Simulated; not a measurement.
# Ionisation potential and electron affinity of SnSeS (1T monolayer (Janus))

How far do hybrids and GW move each band edge of SnSeS (1T monolayer (Janus)) on an absolute scale?

Method: density functionals and G0W0, plane waves, PAW, Coulomb interaction cut off across the vacuum.

### Step 1. The starting structure

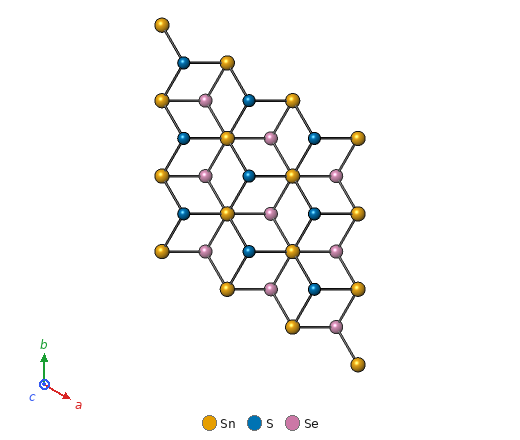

The starting structure, seen from above (tin orange, sulfur blue, selenium pink). 3×3×1 cells are drawn. Some periodic images of atoms are drawn too.

The cell holds 3 atoms: 1 Sn, 1 S and 1 Se. Its edges and angles: a = 3.788 Å, b = 3.788 Å, c = 29.300 Å, α = 90.0°, β = 90.0°, γ = 120.0°. Vacuum lies along c.

The structure was relaxed with PBE. The runs that relaxed it are not among those shown. The Coulomb interaction is cut off across the vacuum.

### Step 2. PBE, 6×6×1 mesh

The cheap functional maps the bands first; the places of the edges decide which points the dearer methods must see.

This step: DFT, PBE, plane waves, PAW; PAW set soft_1.

File input.yaml:

```yaml
crystal:
  lattice:
    - [3.7883324457, 0.0, 0.0]
    - [-1.8941662229, 3.280792136, 0.0]
    - [0.0, 0.0, 29.3]
  atoms:
    - { symbol: Sn, position: [0.0, 0.0, 0.5026720531] }
    - { symbol: S, position: [0.3333333333, 0.6666666667, 0.5523797942] }
    - { symbol: Se, position: [0.6666666667, 0.3333333333, 0.4476202058] }
  periodic: [true, true, false]
kpoints:
  mp_grid: { grid: [6, 6, 1] }
  band_path:
    path:
      - [0, 0, 0]
      - [0.5, 0, 0]
      - [0.3333333333333, 0.3333333333333, 0]
      - [0, 0, 0]
    npoints: 10
hamiltonian:
  xc: pbe
  pseudopotentials: { kind: paw, paw: { folder: soft_1 } }
scf:
  occupations: { method: fermi_dirac, width: 0.02 }
  n_extra_bands: 5
output:
  eigenvalues: true
  forces: true
  stress: true
  write_density: true
  write_potential: true
  elf: true
  volumetric_format: npy
```

Started as:

```bash
> dft run input.yaml --threads 8 --pin off --max-ram 17510MiB --backend cpu --events-out ev --progress --plain --runs-dir out
```

Numbers of over 12 decimals in the logs are rounded to 6 here.

The program printed:

```text
scf.n_extra_bands = 5 over 18 filled bands (N_el = 36.0): the run solves 23 bands
Engine: dft, aarch64-unknown-linux-gnu
Pseudopotentials: kind: paw
Pseudopotential: Sn, paw, valence charge 14, recommended cutoff 420 eV (normal), soft_1/Sn.paw
Pseudopotential: S, paw, valence charge 6, recommended cutoff 420 eV (normal), soft_1/S.paw
Pseudopotential: Se, paw, valence charge 16, recommended cutoff 420 eV (normal), soft_1/Se.paw
Functional definition: PBE
  parameter kappa = 0.804
  parameter beta = 0.066725
  exchange = pbe_x(kappa = kappa, mu = beta*pi^2/3)
  correlation = pbe_c(beta = beta)
Crystal: 3 atoms, lattice volume = 364.162 Å³
Basis set: ecut = 420 eV, 7093 PW (Γ), exchange–correlation on 54×54×400 points (8 copies of the dense FFT grid, shifted against one another)
Bands: 23, of which v1, the nominal top of the filled ones, is band 18 counted from 1 (17 counted from 0)
Symmetry: 6 space group operations
Space group: P3m1 (ITA 156), of the structure as read, at distance tolerance 7.1e-5 Å
k-points: 7 of 36 (time reversal used)
Non-local potential: Sn, projectors of the file, l = 0: 2, l = 1: 2, l = 2: 2, l = 3: 1
Non-local potential: S, projectors of the file, l = 0: 2, l = 1: 2, l = 2: 1
Non-local potential: Se, projectors of the file, l = 0: 2, l = 1: 2, l = 2: 3, l = 3: 1
PAW form: soft (Blöchl's): semilocal exchange-correlation on the pseudo side does not see the compensation charge
PAW one-centre angular grid: Sn, 590 points (default); XC on 64 Gauss nodes
PAW one-centre angular grid: S, 110 points (default); XC on 64 Gauss nodes
PAW one-centre angular grid: Se, 590 points (default); XC on 64 Gauss nodes
Initial density: superposition of atomic densities (neutral atoms: chi_scale 0, normalization atom)
Initial wavefunctions: pseudopotential atomic-orbital guess
Functional: x = pbe(κ = 0.804, μ = 0.219515), c = pbe(β = 0.066725)
SCF iter   1: F=—  HF=-12396.885774 eV  |F-HF|=—  |Δ(HF+E_count)|=         —  Δρ=1.61e-2  dr2=1.56e0  ethr=3.10e-3  ⟨swp⟩=16.3  Hψ=1443  notcnv=0
preconditioner: auto → none  [insulator: Δε(μ)=1.218 eV  Ē_g=15.707 eV  σ=0.020 eV  W_gap=1.00  n_scr=16 (ndim 8)  ℏωp=9.9 eV  f_vac=0.763  D(μ)=0.00/eV (n_scr^D=0)  ε∞_Penn≈1.4]
SCF iter   2: F=—  HF=-12396.639117 eV  |F-HF|=—  |Δ(HF+E_count)|=   2.47e-1  Δρ=9.25e-3  dr2=1.26e0  ethr=3.10e-3  ⟨swp⟩=5.1  Hψ=441  notcnv=0  defer=7
SCF iter   3: F=—  HF=-12396.716999 eV  |F-HF|=—  |Δ(HF+E_count)|=   7.79e-2  Δρ=8.13e-3  dr2=2.35e0  ethr=3.10e-3  ⟨swp⟩=4.7  Hψ=298  notcnv=0  defer=6
SCF iter   4: F=—  HF=-12396.480234 eV  |F-HF|=—  |Δ(HF+E_count)|=   2.37e-1  Δρ=3.83e-3  dr2=1.14e-1  ethr=3.10e-3  ⟨swp⟩=3.7  Hψ=245  notcnv=0  defer=6
SCF iter   5: F=—  HF=-12396.469429 eV  |F-HF|=—  |Δ(HF+E_count)|=   1.08e-2  Δρ=1.68e-3  dr2=8.49e-3  ethr=3.16e-4  ⟨swp⟩=3.9  Hψ=300  notcnv=0  defer=6
SCF iter   6: F=—  HF=-12396.469991 eV  |F-HF|=—  |Δ(HF+E_count)|=   5.63e-4  Δρ=3.51e-4  dr2=5.08e-4  ethr=2.36e-5  ⟨swp⟩=3.3  Hψ=304  notcnv=0  defer=6
SCF iter   7: F=—  HF=-12396.470041 eV  |F-HF|=—  |Δ(HF+E_count)|=   4.92e-5  Δρ=7.50e-5  dr2=2.70e-5  ethr=1.41e-6  ⟨swp⟩=3.1  Hψ=258  notcnv=0  defer=6
SCF iter   8: F=—  HF=-12396.470002 eV  |F-HF|=—  |Δ(HF+E_count)|=   3.83e-5  Δρ=2.60e-5  dr2=4.24e-6  ethr=7.50e-8  ⟨swp⟩=3.3  Hψ=347  notcnv=0  defer=6
SCF iter   9: F=—  HF=-12396.470002 eV  |F-HF|=—  |Δ(HF+E_count)|=   4.08e-7  Δρ=9.63e-6  dr2=4.50e-7  ethr=1.18e-8  ⟨swp⟩=2.9  Hψ=292  notcnv=0  defer=6
SCF iter  10: F=-12396.470002 eV  HF=-12396.470002 eV  |F-HF|=4.28e-8  |Δ(HF+E_count)|=   9.60e-8  Δρ=2.73e-6  dr2=5.19e-8  ethr=2.78e-10  ⟨swp⟩=25.4  Hψ=1755  notcnv=0
SCF 1 converged in 10 iterations: F = -12396.470002 eV  dr2 = 5.19e-8
[...]
NSCF: frozen V_eff on 31 k-points
SCF converged after 10 iterations
Free energy (F): -12396.470002 eV
Harris-Foulkes:  -12396.470002 eV  (|F-HF|=4.28e-8)
Internal energy: -12396.470002 eV  (E = F + TS)
E sigma→0 (E₀):  -12396.470002 eV
Fermi energy:    -5.768610 eV
--- Per-component energies (eV) ---
  E_band       = -979.896990
  E_kinetic    = 382.990753
  E_local      = -59618.023066  (includes V_loc(G=0)·N_el)
  E_nonlocal   = -174.887020
  E_hartree    = 29602.954227
  E_xc         = -298.188118
  E_vxc        = -251.234754  (∫ρ·V_xc dr)
  E_paw        = -7110.303987  (= ΣΔE_a)
  E_vpaw       = -524.629829  (= ΣTr[D̂ρ^β])
  E_aug_tail   = -0.000088  (compensation charges beyond the density's cutoff)
  E_ewald      = 24818.987297
  E_smearing   = -0.000000  (= −TS)
  E_closure    = 0.000000  (closes the sum)
  Σ components = -12396.470002   (vs F -12396.470002, Δ=0.00e0)
--- Forces (eV/Å), atoms counted from 1 ---
  atom   1  Sn    -0.00000000    -0.00000000     0.00096468
  atom   2  S      0.00000000     0.00000000    -0.00148118
  atom   3  Se     0.00000000    -0.00000000     0.00052967
  max |Σ_I F_I| component: 1.32e-5 eV/Å
--- 2D stress c σ (N/m, compression-positive) ---
       -0.002781       0.000000       0.000000
        0.000000      -0.002781       0.000000
        0.000000       0.000000       0.000000
  P = ½ c Tr σ = -0.0028 N/m
--- Band table (eV; the first three rows and the last of 7) ---
  k-point 0: bands = [... 14 lower, -7.1457, -7.1457, -6.2524, -6.2524, -4.5988, -2.9804, -1.4559, -1.4559, ... 1 higher]
  k-point 1: bands = [... 14 lower, -7.6411, -7.4674, -7.1672, -6.3102, -3.9810, -2.2162, -1.1833 (-1.1833°), -0.9099, ... 1 higher]
  k-point 2: bands = [... 14 lower, -8.4407, -8.3477, -6.9789, -6.5292, -4.7787, -1.9089, -0.5746 (-0.5746°), -0.3195, ... 1 higher]
  k-point 6: bands = [... 14 lower, -9.7748, -9.4854, -7.1600, -7.0216, -4.2243, -0.7617, -0.6465, 0.4700, ... 1 higher]
  ° read free of the cell's end (the report's vacuum.weakly_bound_levels)
```

Wall time 3 s (8 threads of Arm Neoverse V1, shared host); peak memory 0.79 GiB.

The column dr2 measures how far the density is from self-consistency, as an energy; F and HF (Harris–Foulkes) agree once it is small.

This step gave:

| Property | Result |
| --- | --- |
| filled bands | 18 |
| gap | 0.9725 eV |
| valence top at | Γ |
| conduction bottom at | M |
| least direct gap | 1.365 eV |
| cell height | 29.30 Å |
| thickness between outer atoms | 3.069 Å |
| ionisation potential (top face) | 6.422 eV |
| electron affinity (top face) | 5.449 eV |

The gap is indirect, with the least direct gap 0.39 eV higher.

The planar mean of the electrostatic potential energy by height above the sheet's middle:

| height above the sheet's middle (Å) | planar mean of the electrostatic potential energy (eV) |
| --- | --- |
| -8 | -0.169 |
| -6 | -0.169 |
| -4 | -0.197 |
| -2 | -6.51 |
| 0 | -10.8 |
| 2 | -7.43 |
| 4 | 0.151 |
| 6 | 0.169 |
| 8 | 0.169 |

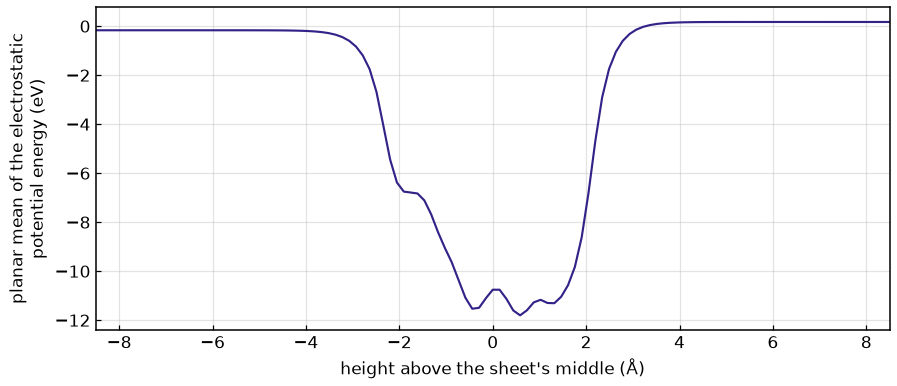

Planar mean of the electrostatic potential energy against height above the sheet's middle.

### Step 3. r2SCAN, 9×9×1 mesh

r2SCAN sits between gradient functionals and hybrids in what it does to gaps, at little more than semilocal cost.

This step: DFT, r2SCAN, plane waves, PAW; PAW set soft_1.

File input.yaml:

```yaml
crystal:
  lattice:
    - [3.7883324457, 0.0, 0.0]
    - [-1.8941662229, 3.280792136, 0.0]
    - [0.0, 0.0, 29.3]
  atoms:
    - { symbol: Sn, position: [0.0, 0.0, 0.5026720531] }
    - { symbol: S, position: [0.3333333333, 0.6666666667, 0.5523797942] }
    - { symbol: Se, position: [0.6666666667, 0.3333333333, 0.4476202058] }
  periodic: [true, true, false]
kpoints:
  mp_grid: { grid: [9, 9, 1] }
  band_path:
    path: [[0.0, 0.0, 0.0], [0.5, 0.0, 0.0], [0.3333333333, 0.3333333333, 0.0]]
    npoints: 1
hamiltonian:
  xc: r2scan
  pseudopotentials: { kind: paw, paw: { folder: soft_1 } }
scf:
  occupations: { method: fixed }
  n_extra_bands: 5
output:
  eigenvalues: true
  forces: true
  stress: true
```

The program printed:

```text
[...]
Crystal: 3 atoms, lattice volume = 364.162 Å³
Basis set: ecut = 500 eV, 9107 PW (Γ), exchange–correlation on 120×120×864 points (64 copies of the dense FFT grid, shifted against one another)
Bands: 23, of which v1, the nominal top of the filled ones, is band 18 counted from 1 (17 counted from 0)
Symmetry: 6 space group operations
[...]
k-points: 12 of 81 (time reversal used)
[...]
SCF iter   1: F=—  HF=-12424.152532 eV  |F-HF|=—  |Δ(HF+E_count)|=         —  Δρ=1.63e-2  dr2=1.51e0  dr2_τ=2.54e-2  ethr=3.10e-3  ⟨swp⟩=7.6  Hψ=1369  notcnv=0  defer=35
[...]
SCF iter  11: F=-12423.927514 eV  HF=-12423.927514 eV  |F-HF|=2.11e-8  |Δ(HF+E_count)|=   6.42e-8  Δρ=2.07e-6  dr2=2.37e-8  dr2_τ=4.19e-10  ethr=2.78e-10  ⟨swp⟩=26.4  Hψ=2581  notcnv=0
SCF 1 converged in 11 iterations: F = -12423.927514 eV  dr2 = 2.37e-8
[...]
NSCF: frozen V_eff on 3 k-points
SCF converged after 11 iterations
Free energy (F): -12423.927514 eV
[...]
Internal energy: -12423.927514 eV  (E = F + TS)
E sigma→0 (E₀):  -12423.927514 eV
Fermi energy:    -6.574986 eV
[...]
--- Forces (eV/Å), atoms counted from 1 ---
  atom   1  Sn    -0.00000000    -0.00000000    -0.04227002
  atom   2  S      0.00000000     0.00000000    -0.27516584
  atom   3  Se    -0.00000000    -0.00000000     0.31746423
  max |Σ_I F_I| component: 2.84e-5 eV/Å
--- 2D stress c σ (N/m, compression-positive) ---
       -1.262479       0.000000       0.000000
        0.000000      -1.262479       0.000000
        0.000000       0.000000       0.000000
  P = ½ c Tr σ = -1.2625 N/m
--- Band table (eV; the first three rows and the last of 12) ---
  k-point 0: bands = [... 14 lower, -7.5011, -7.5011, -6.5750, -6.5750, -4.5042, -2.7655, -1.3578, -1.3578, ... 1 higher]
  k-point 1: bands = [... 14 lower, -7.7596, -7.5948, -7.2330, -6.5904, -4.0579, -2.1890, -1.3946 (-1.3947°), -1.0709, ... 1 higher]
  k-point 2: bands = [... 14 lower, -8.2739, -8.2611, -7.4403, -6.6993, -4.1303, -1.8419, -0.5028 (-0.5028°), -0.4849, ... 1 higher]
  k-point 11: bands = [... 14 lower, -10.1583, -9.8880, -7.4955, -7.3593, -4.2287, -0.5390, -0.4284, 0.7075, ... 1 higher]
  ° read free of the cell's end (the report's vacuum.weakly_bound_levels)
```

The job ended after 6.2 s (8 threads; peak memory 1.5 GiB).

This step gave:

```yaml
gap: 1.267 eV
valence_top_at: Γ
conduction_bottom_at: M
least_direct_gap: 1.666 eV
cell_height: 29.30 Å
thickness_between_outer_atoms: 3.069 Å
ionisation_potential_top_face: 6.730 eV
electron_affinity_top_face: 5.463 eV
```

The gap stands +0.29 eV against PBE.

### Step 4. HSE06, 6×6×1 mesh

HSE06 mixes in a quarter of exact exchange at short range. Exchange couples all pairs of k points, which makes a full band path dear, so levels are read on the mesh and at chosen points.

This step: DFT, HSE06, plane waves, PAW; PAW set soft_1.

Changes to input.yaml since step 3:

```diff
@@ -11,3 +11,3 @@
 kpoints:
-  mp_grid: { grid: [9, 9, 1] }
+  mp_grid: { grid: [6, 6, 1] }
   band_path:
@@ -16,3 +16,3 @@
 hamiltonian:
-  xc: r2scan
+  xc: hse06
   pseudopotentials: { kind: paw, paw: { folder: soft_1 } }
@@ -21,5 +21,8 @@
   n_extra_bands: 5
+  convergence: { dr2_threshold: 1.0e-10 }
 output:
   eigenvalues: true
-  forces: true
-  stress: true
+  write_density: true
+  write_potential: true
+  elf: true
+  volumetric_format: npy
```

The program printed:

```text
[...]
davidson cushion auto → on  (no smearing: the cushion is to keep the highest requested band from converging to the state above it; pin scf.eigensolver.cushion to override)
Crystal: 3 atoms, lattice volume = 364.162 Å³
Basis set: ecut = 420 eV, 7093 PW (Γ)
Bands: 23, of which v1, the nominal top of the filled ones, is band 18 counted from 1 (17 counted from 0)
Symmetry: 6 space group operations
[...]
k-points: 7 of 36 (time reversal used)
[...]
k-point 0: bands = [... 14 lower, -7.8204, -7.8204, -6.8119, -6.8119, -4.3805, -2.7045, -1.0628, -1.0628, ... 1 higher]
  k-point 1: bands = [... 14 lower, -8.3580, -8.1358, -7.8649, -6.8747, -3.7325, -1.9008, -0.8131, -0.4624, ... 1 higher]
  k-point 2: bands = [... 14 lower, -9.2486, -9.1311, -7.6732, -7.1179, -4.5998, -1.5707, -0.2296, 0.1835, ... 1 higher]
  k-point 6: bands = [... 14 lower, -10.7096, -10.3717, -7.8672, -7.6779, -3.9778, -0.3620, -0.2115, 1.0420, ... 1 higher]
  the weakly bound empty levels are not read free of the cell's end (exact_exchange)
[key lines of the parts left out:]
Free energy (F): -12402.605573 eV
Fermi energy:    -6.811863 eV
```

Wall time 44 s (8 threads); peak memory 5.3 GiB.

This step gave:

* gap: 1.668 eV
* valence top at: Γ
* conduction bottom at: M
* least direct gap: 2.104 eV
* ionisation potential (top face): 6.977 eV
* electron affinity (top face): 5.310 eV

The gap stands +0.70 eV against PBE.

### Step 5. PBE0, 6×6×1 mesh

PBE0 keeps its quarter of exact exchange at all distances, which suits crystals with ε∞ near 4 best.

This step: DFT, PBE0, plane waves, PAW; PAW set soft_1.

Changes to input.yaml since step 4:

```diff
@@ -16,3 +16,3 @@
 hamiltonian:
-  xc: hse06
+  xc: pbe0
   pseudopotentials: { kind: paw, paw: { folder: soft_1 } }
@@ -21,8 +21,3 @@
   n_extra_bands: 5
-  convergence: { dr2_threshold: 1.0e-10 }
 output:
   eigenvalues: true
-  write_density: true
-  write_potential: true
-  elf: true
-  volumetric_format: npy
```

The program printed:

```text
[...]
Crystal: 3 atoms, lattice volume = 364.162 Å³
Basis set: ecut = 420 eV, 7093 PW (Γ)
Bands: 23, of which v1, the nominal top of the filled ones, is band 18 counted from 1 (17 counted from 0)
Symmetry: 6 space group operations
[...]
k-points: 7 of 36 (time reversal used)
[...]
k-point 0: bands = [... 14 lower, -8.1826, -8.1826, -7.1574, -7.1574, -4.0691, -2.3787, -0.6999, -0.6999, ... 1 higher]
  k-point 1: bands = [... 14 lower, -8.7282, -8.5103, -8.2453, -7.2226, -3.3922, -1.5608, -0.4657, -0.0901, ... 1 higher]
  k-point 2: bands = [... 14 lower, -9.6450, -9.5092, -8.0499, -7.4747, -4.2616, -1.2241, 0.1261, 0.5632, ... 1 higher]
  k-point 6: bands = [... 14 lower, -11.1251, -10.7752, -8.2473, -8.0500, -3.6162, 0.0041, 0.1577, 1.4276, ... 1 higher]
  the weakly bound empty levels are not read free of the cell's end (exact_exchange)
[key lines of the parts left out:]
Free energy (F): -12401.980119 eV
Fermi energy:    -7.157404 eV
```

Run time: 44 s. Hardware: 8 threads; peak memory 5.3 GiB.

Numbers from this step:

```
gap                             : 2.346 eV
valence top at                  : Γ
conduction bottom at            : M
least direct gap                : 2.794 eV
ionisation potential (top face) : 7.326 eV
electron affinity (top face)    : 4.980 eV
```

The gap stands +1.37 eV against PBE.

### Step 6. G0W0@PBE, 134 bands, 6×6×1 mesh

Now the one-shot GW correction: screening in the RPA, then the self-energy of the levels asked for. This step takes PAW set soft_1 files.

This step: G0W0 on PBE, plane waves, PAW; PAW set soft_1.

Changes to input.yaml since step 5:

```diff
@@ -12,7 +12,4 @@
   mp_grid: { grid: [6, 6, 1] }
-  band_path:
-    path: [[0.0, 0.0, 0.0], [0.5, 0.0, 0.0], [0.3333333333, 0.3333333333, 0.0]]
-    npoints: 1
 hamiltonian:
-  xc: pbe0
+  xc: pbe
   pseudopotentials: { kind: paw, paw: { folder: soft_1 } }
@@ -20,4 +17,7 @@
   occupations: { method: fixed }
-  n_extra_bands: 5
-output:
-  eigenvalues: true
+gw:
+  n_empty_bands: 116
+  ecut_chi: 27.0
+  qp_bands: [v2, c2]
+  qp_kpoints: band_edges
+  screening: { model: contour_deformation }
```

The program printed:

```text
[...]
Crystal: 3 atoms, lattice volume = 364.162 Å³
Basis set: ecut = 420 eV, 7093 PW (Γ)
Bands: 22, of which v1, the nominal top of the filled ones, is band 18 counted from 1 (17 counted from 0)
Symmetry: 6 space group operations
[...]
k-points: 7 of 36 (time reversal used)
[...]
3    19     -5.2798   -10.6292    -2.3360   -13.9557  0.7547    -4.2519    -4.2893  root ?
[...]
6    17     -7.1600   -17.2951     2.6432   -14.4307  0.6964    -7.3823    -7.3812  root
     6    18     -7.0216   -17.1464     2.4015   -14.5230  0.7118    -7.2458    -7.2436  root
     6    19     -4.2243   -11.1705    -2.6774   -14.9754  0.7385    -3.0295    -3.0966  root
     6    20     -0.7617    -7.8342    -3.6027   -12.4254  0.7562     0.2921     0.2267  root
[key lines of the parts left out:]
SCF converged after 9 iterations
Free energy (F): -12396.470069 eV
Fermi energy:    -6.252340 eV
```

Run time: 22 s. Hardware: 8 threads; peak memory 1.8 GiB; 2.5 min of CPU time.

This step gave:

| Item | Value |
| --- | --- |
| bands summed | 134 |
| plane waves in the screening matrix | 127 |
| G0W0 gap on the mesh | 2.024 eV |
| k of the valence top | 0, 0, 0 |
| k of the conduction bottom | 0, -0.5, 0 |
| starting gap on the mesh | 0.9725 eV |
| least direct G0W0 gap on the computed points | 2.476 eV |

The gap on the mesh goes from 0.97 eV to 2.02 eV, a correction of +1.05 eV. The program marks an edge row as in doubt. Between the two edge states, bare exchange in place of the xc potential would open the gap by 5.40 eV, and correlation takes back 4.35 eV.

(Continued in part 2 of 2.)

[Paths, hosts, dates, memory and timing lines, banners, echoed tables and standing remarks are left out of the program output.]

[Logs are printed without paths, hosts, clocks, repeated set-up lines and the standing remarks that a program may print on its own settings, such as how far it seeks lower states.]

[Runs of the session that timed out or met a known fault of the program may be left out.]

[Cells called generated may have been cut or substituted from an entry of the Crystallography Open Database or the Materials Project.]

[Hosts, paths, dates, database ids (printed as entryN), source tags and the programs' standing remarks are cut or masked in the printed files.]
